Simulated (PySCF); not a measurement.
# C₅H₉FO₂Si (SMILES CC(=O)C[SiH2]O/C=C/F): what the fields show

```xyz
18

C    -3.0705   -0.6529   -0.0633
C    -2.2946    0.5714   -0.4808
O    -2.6366    1.6899   -0.1804
C    -1.0494    0.2924   -1.2513
Si    0.4117    0.4123   -0.0388
O     1.6308   -0.1111   -0.9934
C     2.9352   -0.2895   -0.7580
C     3.5390   -0.0612    0.3962
F     4.8587   -0.2772    0.5319
H    -3.4516   -1.1608   -0.9471
H    -3.9040   -0.3725    0.5749
H    -2.4122   -1.3377    0.4657
H    -1.0826   -0.6852   -1.7271
H    -0.9170    1.0577   -2.0149
H     0.6403    1.7763    0.4261
H     0.2362   -0.4928    1.1026
H     3.4873   -0.6516   -1.6164
H     3.0704    0.2988    1.2975
```

Geometry: GFN2-xTB.

These are results of PySCF, PBE0/pcSseg-1, SCF density, gas phase, non-relativistic, not measurements.

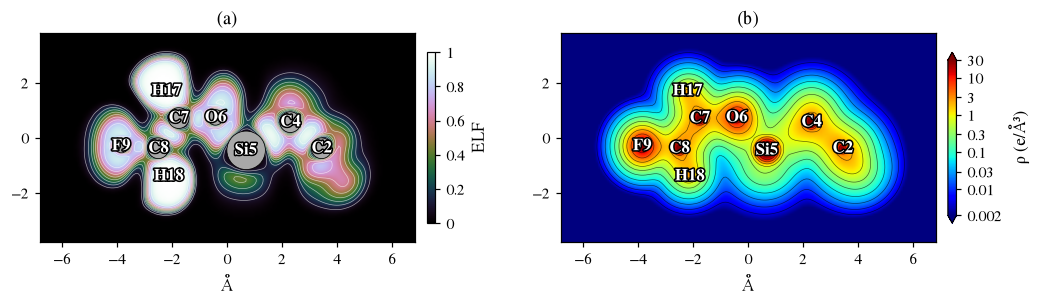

Figure 1. (a) electron localisation function; (b) total electron density on the plane of atoms C4, Si5 and O6. Grey discs cover the atomic cores in the ELF map.

Question: What do the fields say about this system?

Answer:
- The plane passes through C, Si, O, F and H nuclei.
- C–C (1.32 Å): ρ at the midpoint is about 2.4 e/Å³; the ELF peaks at about 0.95 between the atoms; a multiple bond.
- C–F (1.34 Å): the density is about 2.3 e/Å³ at the midpoint, with its minimum of 1.8 e/Å³ about 0.5 Å from C; the ELF peaks at about 0.85 between the atoms (a polar covalent bond).
- Si–O (1.63 Å): the density is about 1.1 e/Å³ at the midpoint; the ELF peaks at about 0.85 between the atoms (a shared but strongly polarised pair).
- C–Si (1.90 Å): ρ is about 0.91 e/Å³ halfway; the ELF peaks at about 0.95 between the atoms (a covalent bond).
- C–H (1.08 Å): ρ at the midpoint is about 2.1 e/Å³; the ELF climbs to about 1 towards the hydrogen, as it does in any bond to H (an ordinary covalent bond to hydrogen).
- The ELF also peaks beside F9 and O6, away from the bonds: lone-pair regions.

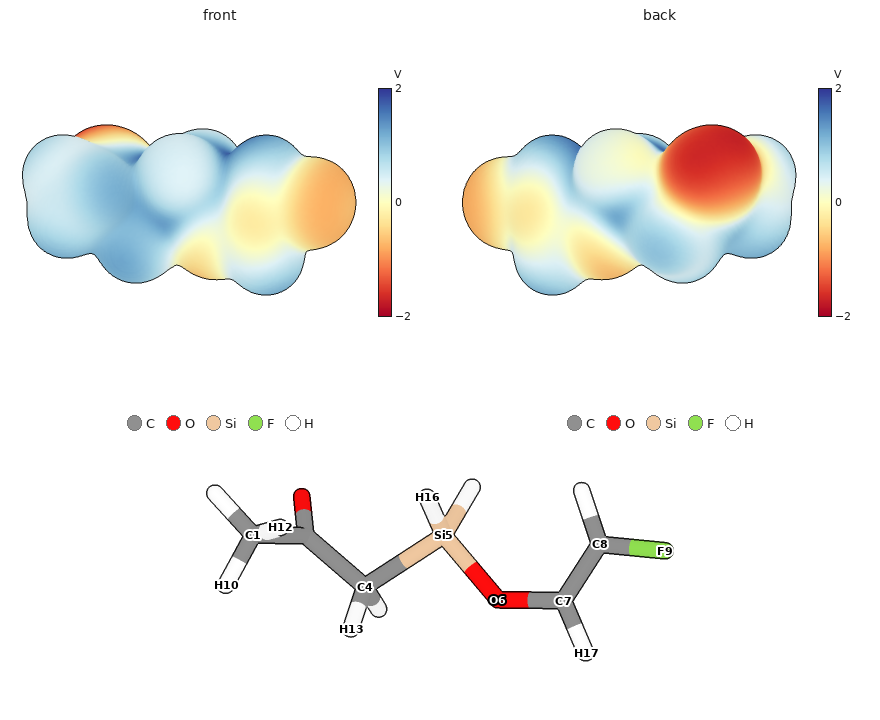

Figure 2. The molecular electrostatic potential painted on the density surface at 0.002 e/bohr³, seen from the front and from behind; the colour scale runs from red (negative) to blue (positive). The bare structure is drawn below in the same view.

Question: Where is the surface potential most negative and most positive?

Answer: The most negative region (about −1.7 V) lies over O3, the most positive (about +1.6 V) over Si5 and H18. O3 is a likely acceptor of a hydrogen bond.

Question: What dipole moment does the calculation give?

Answer: Its dipole moment is 2.31 D.

Run time: the PBE0/pcSseg-1 NMR shielding run behind this (18 atoms in its input) took 73 s on one thread of Arm Neoverse N1, with a peak memory of 0.91 GiB. The host was shared with other jobs, which can slow a run.
